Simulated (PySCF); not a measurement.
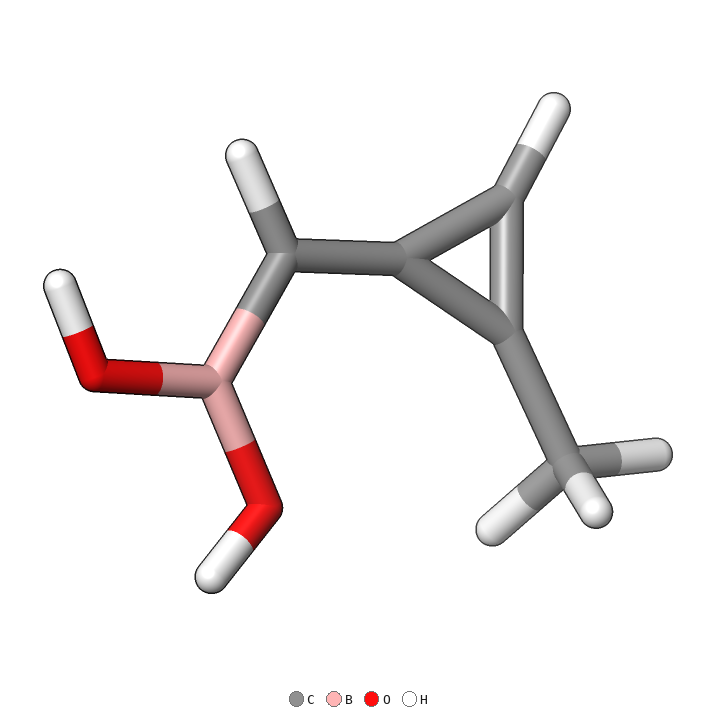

Stick drawing of a structure. Every bond is drawn as one stick, whatever its order.

The computed structure is the end point of a GFN2-xTB optimisation. No frequency run is at hand to confirm it as a minimum.

What does the picture show?

Formula C5H7BO2. Its SMILES string is `CC1=CC/1=C/B(O)O`. Independent rings (smallest set): 1 of 3 members. Among its groups: alkene. Coordination, clear cases only: 1 C tetrahedral; 1 C trigonal planar; 1 B trigonal planar; 2 O bent.

The parts below concern this one geometry. Atoms keep their numbers from picture to picture.

Shape

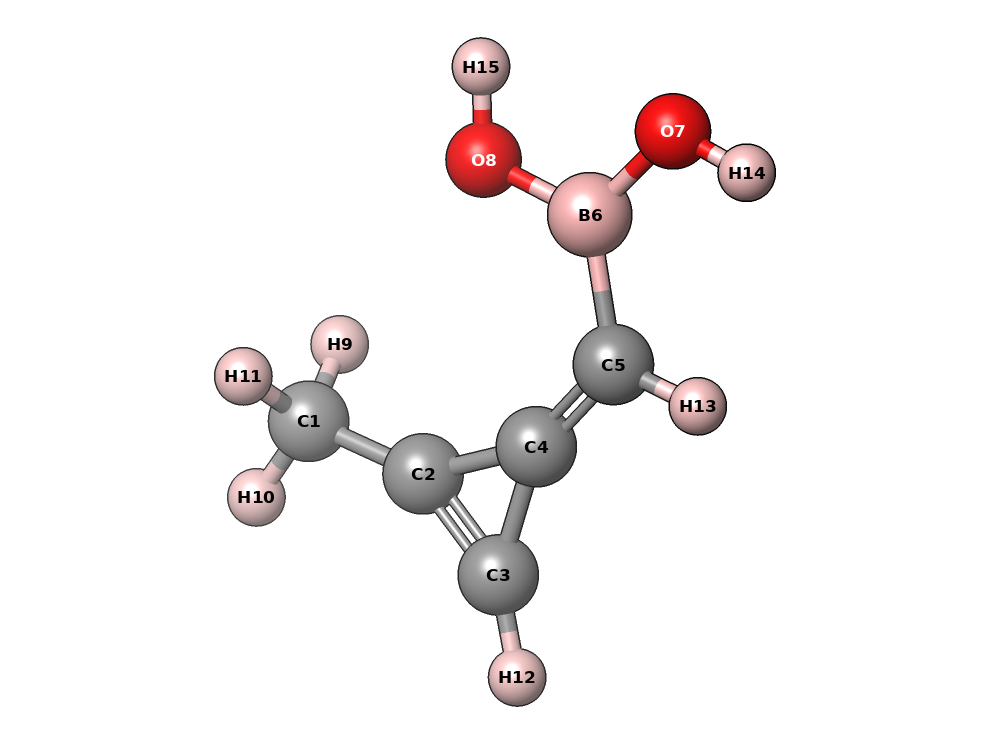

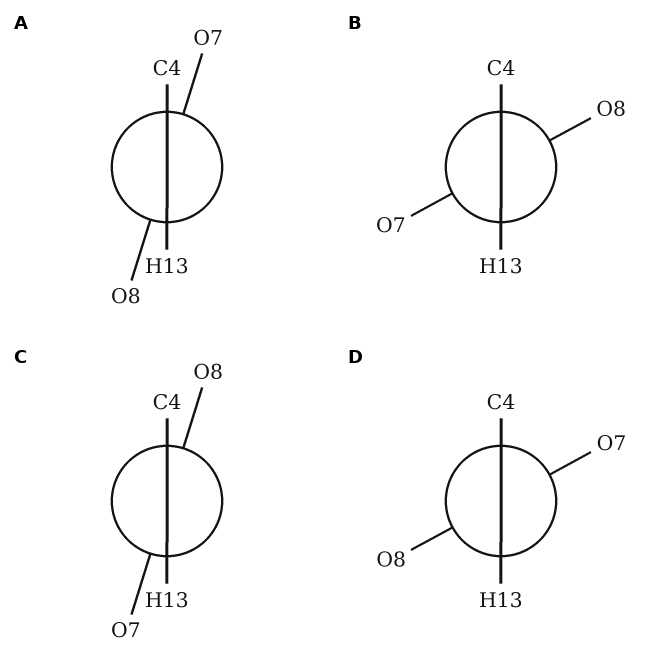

Distant atoms are faded towards the background colour. Bonds that would overlap in a projection are set slightly apart. No frequency run is at hand to confirm it as a minimum.

Which Newman projection shows the view along C5–B6, with C5 in front?

Answer. C. The torsion angle C4–C5–B6–O7 is −178°, antiperiplanar (anti).

Dipole moment

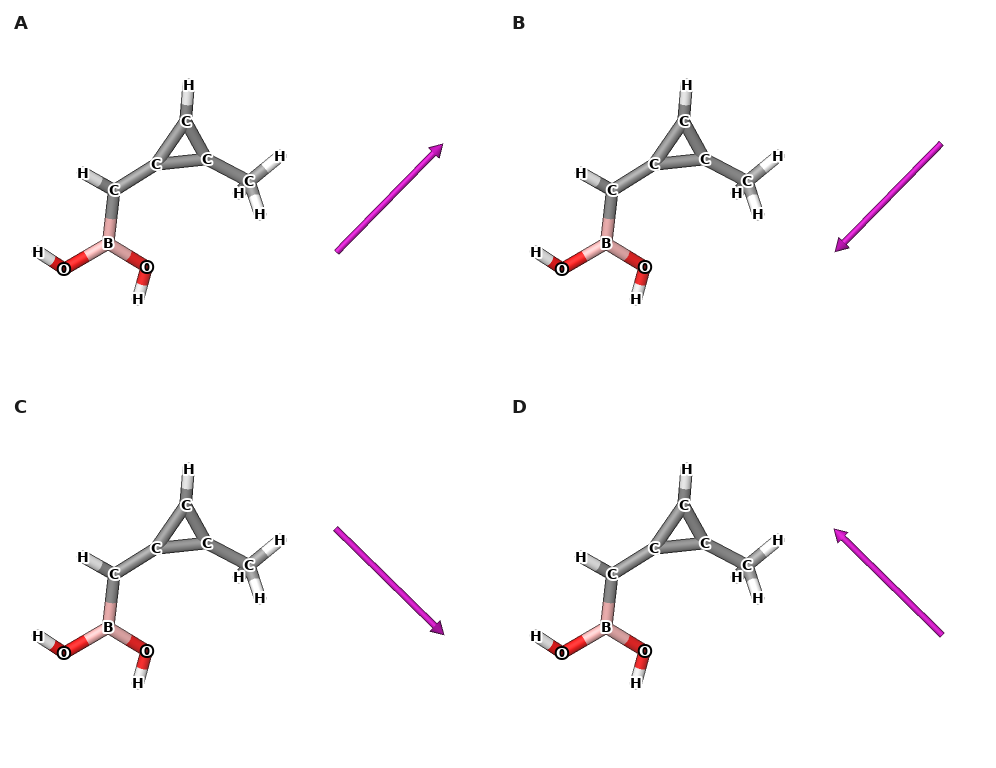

The same molecule four times, each with an arrow. No frequency run is at hand to confirm it as a minimum. Method: B3LYP/def2-SVPD, gas phase (PySCF 2.14.0).

Which arrow points along the dipole moment, from the negative to the positive end?

Answer. A. The dipole moment is 2.30 D.

Excitation

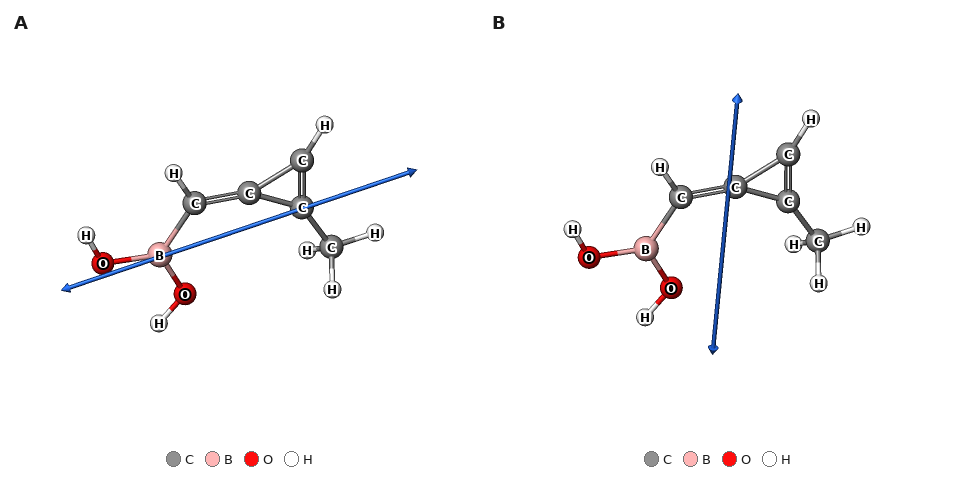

The double arrows show the directions of two transition dipoles from the ground state (lengths mean nothing). No frequency run is at hand to confirm it as a minimum. Level of theory: TDDFT B3LYP/def2-SVPD, vertical, gas phase, core orbitals frozen in the response (PySCF 2.14.0).

One belongs to singlet state 1 and one to singlet state 5. Which is which?

Answer. A: state 5, 6.01 eV (206 nm), oscillator strength 0.52, mainly HOMO → LUMO+2 (weight 0.95).
B: state 1, 4.50 eV (276 nm), oscillator strength 0.021, mainly HOMO → LUMO (weight 0.98).

Polarisability

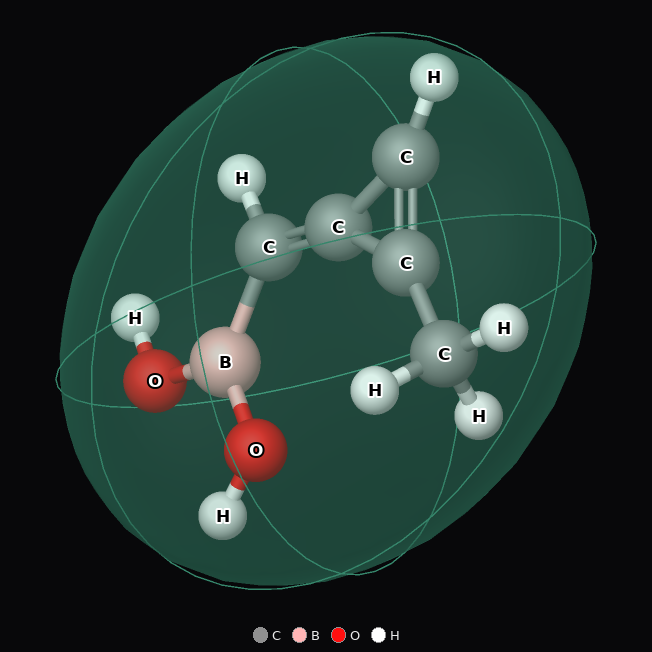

The ellipsoid shows the static dipole polarisability: its half-axes are proportional to the principal values. No frequency run is at hand to confirm it as a minimum. Method: B3LYP/def2-SVPD (PySCF 2.14.0).

Give the principal values, the mean and the anisotropy.

Answer. Principal values 53.5, 83.8, 111.6 bohr³; mean 83.0 bohr³ (12.29 Å³); anisotropy 50.3 bohr³, so the longest axis is 2.09 times the shortest.

The geometry is semi-empirical. Around B such bond lengths and angles can be off by a tenth of an ångström or more and by several degrees, and values that hang on the shape move with them.

Timing: the TDDFT B3LYP/def2-SVPD run behind this (15 atoms in its input) took 45 s on one thread of Arm Neoverse V1, with a peak memory of 0.88 GiB. The host was shared with other jobs, which can slow a run.
